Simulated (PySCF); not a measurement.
## Run report: GePH$_{5}$, geometry relaxation

System: GePH$_{5}$.
Method: PBE0-D3(BJ)/def2-SVP geometry optimisation, gas phase (PySCF 2.14.0).

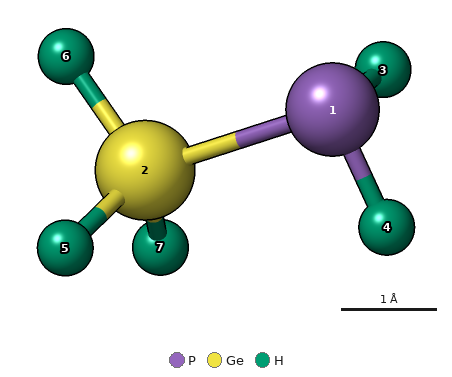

The input geometry (ball-and-stick view, seen at a tilt; atoms are numbered from 1 in the order of the input). Sticks mark near contacts. Bond lengths as drawn: Ge–H 1.49 to 1.51 Å, Ge–P 2.31 Å and H–P 1.37 to 1.39 Å.

Input
```
{"job": {"xc": "PBE0", "basis": "def2-SVP", "d3": "d3bj", "grid": 1, "shake": 0.01, "kind": "geom"}, "charge": 0, "multiplicity": 1}
P      1.300320    -0.149300     0.873070
Ge    -0.778540     0.169440    -0.094340
H      1.921530     0.537620    -0.164970
H      1.500130    -1.359570     0.263820
H     -1.809080    -0.686170     0.567240
H     -1.243360     1.593580     0.065300
H     -0.857050    -0.134700    -1.560050
```

The first line tells a small driver script what to run in PySCF; the rest is the geometry in Å.

Machine: 1 CPU thread, shared host.

Launch command:
```bash
OMP_NUM_THREADS=1 python <driver script> task.json out
```

The program's output
```
step   0  E = -2420.58548809  max force = 0.025486
step   1  E = -2420.58984039  max force = 0.006071
step   2  E = -2420.59024461  max force = 0.001159
step   3  E = -2420.59025974  max force = 0.000240
step   4  E = -2420.59026412  max force = 0.000212
optimisation converged
```

Trajectory as extended XYZ (Å, eV, eV/Å), 5 frames, from step=0 to step=4
```
7
Properties=species:S:1:pos:R:3:forces:R:3 step=0 energy=-65867.48611
P     1.3003   -0.1493    0.8731   -0.5432   0.8816   1.1458
Ge   -0.7785    0.1694   -0.0943    0.2375   0.0829   0.1381
H     1.9215    0.5376   -0.1650    0.4884   0.4864  -0.5731
H     1.5001   -1.3596    0.2638    0.1661  -1.3105  -0.5882
H    -1.8091   -0.6862    0.5672   -0.5017  -0.5742   0.5102
H    -1.2434    1.5936    0.0653   -0.0091   0.6467   0.1734
H    -0.8570   -0.1347   -1.5600    0.1620  -0.2130  -0.8062
7
Properties=species:S:1:pos:R:3:forces:R:3 step=1 energy=-65867.60454
P     1.4333   -0.0429    0.8189    0.1249  -0.2131  -0.3122
Ge   -0.6699    0.2302   -0.1395   -0.2305   0.0053  -0.1544
H     2.0813    0.6918   -0.2364   -0.0749  -0.1081   0.1612
H     1.6570   -1.3175    0.1710   -0.0464   0.3092   0.1648
H    -1.6911   -0.6908    0.5868    0.1935   0.1525  -0.1134
H    -1.0943    1.7098    0.0604    0.0480  -0.2049  -0.0266
H    -0.6779   -0.0998   -1.6625   -0.0146   0.0591   0.2804
7
Properties=species:S:1:pos:R:3:forces:R:3 step=2 energy=-65867.61554
P     1.4306   -0.0450    0.8148   -0.0004  -0.0423  -0.0596
Ge   -0.6718    0.2316   -0.1463   -0.0120   0.0062  -0.0206
H     2.0851    0.6833   -0.2281    0.0046  -0.0060   0.0257
H     1.6547   -1.3071    0.1758   -0.0076   0.0457   0.0361
H    -1.6744   -0.6833    0.5788    0.0131  -0.0075   0.0123
H    -1.0974    1.6968    0.0555    0.0010   0.0044   0.0036
H    -0.6885   -0.0955   -1.6519    0.0012  -0.0004   0.0026
7
Properties=species:S:1:pos:R:3:forces:R:3 step=3 energy=-65867.61595
P     1.4279   -0.0448    0.8134   -0.0124   0.0012  -0.0059
Ge   -0.6731    0.2325   -0.1499    0.0032   0.0063  -0.0059
H     2.0907    0.6825   -0.2234    0.0075   0.0027   0.0040
H     1.6535   -1.3058    0.1794    0.0004  -0.0042   0.0051
H    -1.6695   -0.6851    0.5799    0.0029  -0.0074   0.0081
H    -1.0998    1.6971    0.0542   -0.0004   0.0022   0.0007
H    -0.6914   -0.0955   -1.6547   -0.0011  -0.0008  -0.0061
7
Properties=species:S:1:pos:R:3:forces:R:3 step=4 energy=-65867.61607
P     1.4251   -0.0435    0.8134   -0.0072   0.0109   0.0094
Ge   -0.6739    0.2333   -0.1535    0.0052   0.0006  -0.0005
H     2.0957    0.6824   -0.2190    0.0032   0.0009  -0.0023
H     1.6524   -1.3058    0.1838    0.0015  -0.0107  -0.0033
H    -1.6653   -0.6871    0.5802   -0.0002  -0.0022   0.0003
H    -1.1023    1.6972    0.0520   -0.0012   0.0001  -0.0013
H    -0.6934   -0.0956   -1.6582   -0.0014   0.0005  -0.0023
```

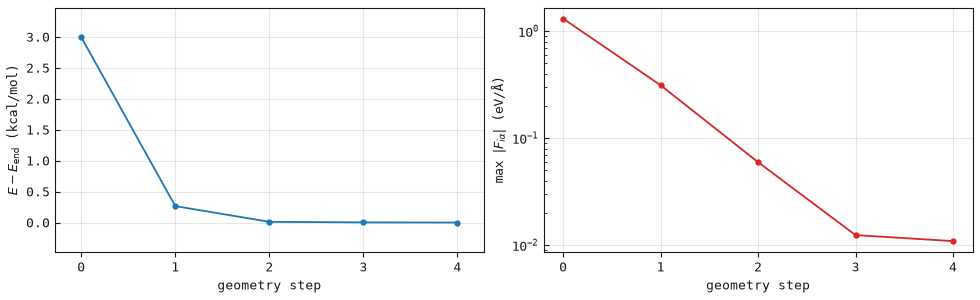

Progress of the relaxation, step by step (steps are counted from 0).

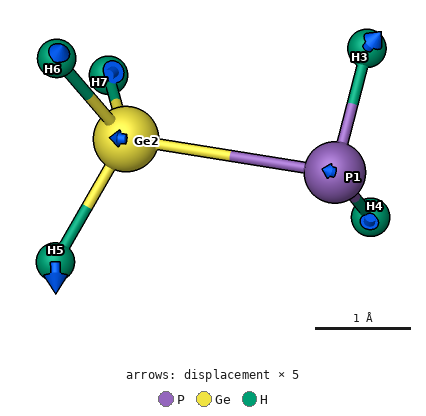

The starting structure with the displacements as blue arrows, magnified 5 times (ball-and-stick view, seen at a tilt). The two geometries are laid on each other by the best rigid fit. The largest move after the best rigid fit is that of H5, 0.072 Å. Largest moves by element: H 0.072 Å, Ge 0.039 Å, P 0.032 Å. Among the contacts that change: P1–H4 1.370 → 1.429 Å, Ge2–H5 1.494 → 1.539 Å, Ge2–H7 1.499 → 1.540 Å, P1–H3 1.391 → 1.429 Å. Among the angles that change: P1–Ge2–H5 110.8° → 108.2°, H5–Ge2–H6 106.4° → 109.0°, Ge2–P1–H3 91.2° → 93.6°. The energy falls by 3.00 kcal/mol in 4 geometry steps. Largest force component: 1.3 eV/Å at the start, 0.011 eV/Å at the end. (Atoms are counted from 1 in the order of the input.)

Key numbers

| quantity | value |
| --- | --- |
| outcome | converged |
| total energy | −2420.590264 hartree |
| dipole moment | 0.86 D |
| point group | Cs |
| wall time | 8.7 s |
| peak memory | 0.32 GiB |

Hardware: one thread of Arm Neoverse V1. The machine was shared with other jobs.
